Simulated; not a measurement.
# Run report: InHF, geometry relaxation

The run: geometry relaxation of InHF, multiplicity 2. Method and program: wB97X-V/def2-SVP, UKS, core potentials def2-SVP.

Figures and captions count atoms from 1; the log counts them from 0 in places.

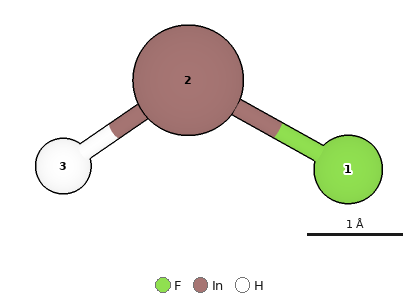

Figure 1. The input geometry (ball-and-stick view, seen at an oblique angle; atoms are numbered from 1 in the order of the input). Sticks mark near contacts.

Key numbers:

- outcome: converged
- total energy: −290.416922 hartree
- basis functions: 45
- largest force: 0.008 eV/Å
- ⟨S²⟩: 0.758
- SCF solution under orbital rotations: stable
- dipole moment: 2.80 D
- hardware: 1 thread of Arm Neoverse V2, 24 GiB of memory available, shared host
- wall time: 20 s
- peak memory: 0.19 GiB

Input:
```yaml
crystal:
  periodic: [false, false, false]
  atoms:
    - symbol: F
      position_ang: [-0.196000, -2.340000, 1.298800]
    - symbol: In
      position_ang: [-0.756000, -1.164900, -0.176800]
    - symbol: H
      position_ang: [-1.937800, -1.965900, -1.125300]
basis:
  gaussian:
    orbitals: def2-SVP
magnetization:
  spin_polarized: true
  initial_magnetization: 1
relax: {}
hamiltonian:
  xc: {name: wB97X-V}
```

Launched with:
```bash
dft run job.yaml --threads 1 --pin off --max-ram 3480MiB --events-out events.jsonl --progress --plain --runs-dir runs
```

Log:
```
The last accepted step is kept in runs//last_step.txt (removed where the run ends without a failure and the disk answers)
Functional definition: wB97X-V
  name "wB97X-V"
  parameter omega = 0.3/bohr
  parameter cx = 0.167
  parameter cx1 = 0.603
  parameter cx2 = 1.194
  parameter css0 = 0.556
  parameter css1 = -0.257
  parameter cos0 = 1.219
  parameter cos1 = -1.850
  parameter b = 6.0
  parameter c = 0.01
  exchange = spin_sum(e_x_unif_sr(omega)*poly(b97_u_x, 1 - cx, cx1, cx2)) + cx*exact_x_sr(omega) + exact_x_lr(omega)
  correlation = spin_sum(e_c_pw_same_spin*poly(b97_u_same, css0, css1))
      + integral(e_c_pw_opposite_spin*poly(b97_u_opposite, cos0, cos1)) + vv10(b, c)
563 factors; integrals over basis functions are off by at most 3.6e-4 eV
151 factors; integrals over basis functions are off by at most 3.2e-6 eV
mean field evaluation 1: about -7899.5381 eV, gradient 2.8e1 eV
mean field evaluation 2: about -7896.1594 eV, gradient 4.5e1 eV
mean field evaluation 4: about -7902.6032 eV, gradient 5.4e-1 eV
mean field evaluation 8: about -7902.6207 eV, gradient 4.1e-2 eV
mean field evaluation 16: about -7902.6208 eV, gradient 1.0e-4 eV
mean field -7902.62079550 eV, -290.4159576458 hartree, gradient 3.4e-5 eV, S^2 0.756839; 0 other end points of the search recorded, 0 dependent functions left out
the calculation of the forces begins
reference -7902.62079430 eV, -290.4159576017 hartree; 16, 15 occupied and 29, 30 virtual orbitals, 563 factors
relax step   1: F+E_penalty+E_count = -7902.62079550 eV  Δ(F+E_penalty+E_count) = +0.000e0 eV  max|allowed force component| = 4.600e-1 eV/Å  Δτ_max = 0.0000 Å  (32 SCF iters, accepted)
these checks for a lower state are left out or cut short: starts, cluster_reference, orbital_swaps, neighbouring_geometries, increment
563 factors; integrals over basis functions are off by at most 3.9e-4 eV
151 factors; integrals over basis functions are off by at most 3.3e-6 eV
mean field -7902.64591990 eV, -290.4168809507 hartree, gradient 2.5e-5 eV, S^2 0.758670; 0 other end points of the search recorded, 0 dependent functions left out
the calculation of the forces begins
reference -7902.64591871 eV, -290.4168809067 hartree; 16, 15 occupied and 29, 30 virtual orbitals, 563 factors
relax step   2: F+E_penalty+E_count = -7902.64591990 eV  Δ(F+E_penalty+E_count) = -2.512e-2 eV  max|allowed force component| = 9.080e-2 eV/Å  Δτ_max = 0.0920 Å  (35 SCF iters, accepted)
these checks for a lower state are left out or cut short: starts, cluster_reference, orbital_swaps, neighbouring_geometries, increment
563 factors; integrals over basis functions are off by at most 3.8e-4 eV
151 factors; integrals over basis functions are off by at most 3.3e-6 eV
mean field evaluation 32: about -7902.6470 eV, gradient 9.9e-5 eV
mean field -7902.64703966 eV, -290.4169221008 hartree, gradient 1.1e-5 eV, S^2 0.758233; 0 other end points of the search recorded, 0 dependent functions left out
the calculation of the forces begins
reference -7902.64703846 eV, -290.4169220570 hartree; 16, 15 occupied and 29, 30 virtual orbitals, 563 factors
relax step   3: F+E_penalty+E_count = -7902.64703966 eV  Δ(F+E_penalty+E_count) = -1.120e-3 eV  max|allowed force component| = 6.293e-3 eV/Å  Δτ_max = 0.0151 Å  (36 SCF iters, accepted)
```

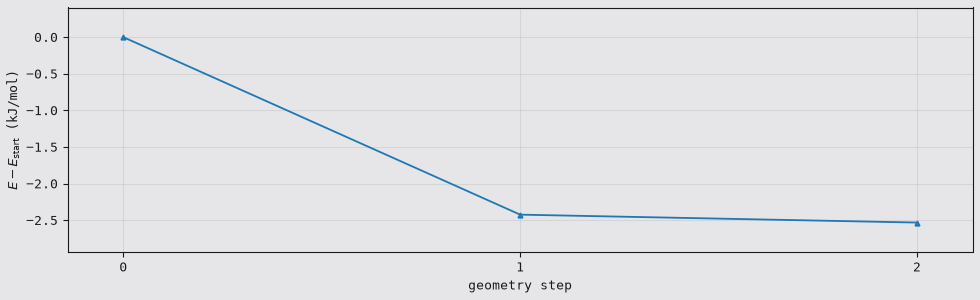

Figure 2. Progress of the relaxation, step by step (the first geometry is step 0 here and step 1 in the log).

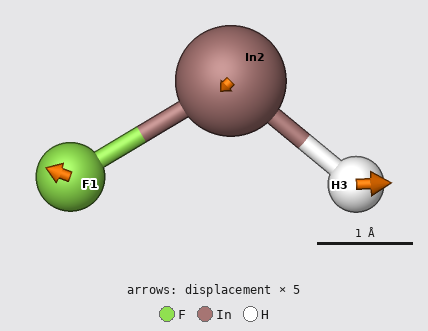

Figure 3. The starting structure with the displacements as orange arrows, magnified 5 times (ball-and-stick view, seen on its broad side). The two geometries are laid on each other by the best rigid fit. The atom that moves furthest after the best rigid fit is H3 (0.077 Å). By element the largest moves are H 0.077 Å, F 0.057 Å, In 0.033 Å. Among the contacts that change: In2–H3 1.714 → 1.776 Å, F1–In2 1.968 → 1.973 Å. Among the angles that change: F1–In2–H3 109.4° → 113.6°. Over 2 geometry steps the energy falls by 2.53 kJ/mol. The largest force component goes from 0.46 to 0.0063 eV/Å. (Atoms are counted from 1 in the order of the input.)

```
563 factors; integrals over basis functions are off by at most 3.8e-4 eV
151 factors; integrals over basis functions are off by at most 3.3e-6 eV
mean field -7902.64703966 eV, -290.4169221008 hartree, gradient 1.1e-5 eV, S^2 0.758233; 1 other end points of the search recorded, 0 dependent functions left out
the calculation of the forces begins
reference -7902.64703846 eV, -290.4169220570 hartree; 16, 15 occupied and 29, 30 virtual orbitals, 563 factors
Total energy: -7902.64703846 eV, -290.4169220570 hartree
Atom 0 at    -0.157475    -2.329807     1.340226 Å, force    -0.000326     0.002765    -0.002232 eV/Å
Atom 1 at    -0.752042    -1.189420    -0.155669 Å, force     0.004344    -0.001307     0.006293 eV/Å
Atom 2 at    -1.980283    -1.951573    -1.187858 Å, force    -0.004019    -0.001458    -0.004061 eV/Å
Dipole moment:    -0.118845     0.396382    -0.410182 e Å
```

Trajectory as extended XYZ (Å, eV, eV/Å), 3 frames, from step=1 to step=3:
```
3
Properties=species:S:1:pos:R:3:forces:R:3 step=1 energy=-7902.62079
F    -0.1960   -2.3400    1.2988    0.0916  -0.0176   0.1260
In   -0.7560   -1.1649   -0.1768    0.3684   0.2466   0.2977
H    -1.9378   -1.9659   -1.1253   -0.4600  -0.2291  -0.4238
3
Properties=species:S:1:pos:R:3:forces:R:3 step=2 energy=-7902.64592
F    -0.1507   -2.3285    1.3478   -0.0166   0.0114  -0.0282
In   -0.7498   -1.1921   -0.1511   -0.0742  -0.0572  -0.0550
H    -1.9892   -1.9502   -1.2000    0.0908   0.0459   0.0832
3
Properties=species:S:1:pos:R:3:forces:R:3 step=3 energy=-7902.64704
F    -0.1575   -2.3298    1.3402   -0.0003   0.0028  -0.0022
In   -0.7520   -1.1894   -0.1557    0.0043  -0.0013   0.0063
H    -1.9803   -1.9516   -1.1879   -0.0040  -0.0015  -0.0041
```
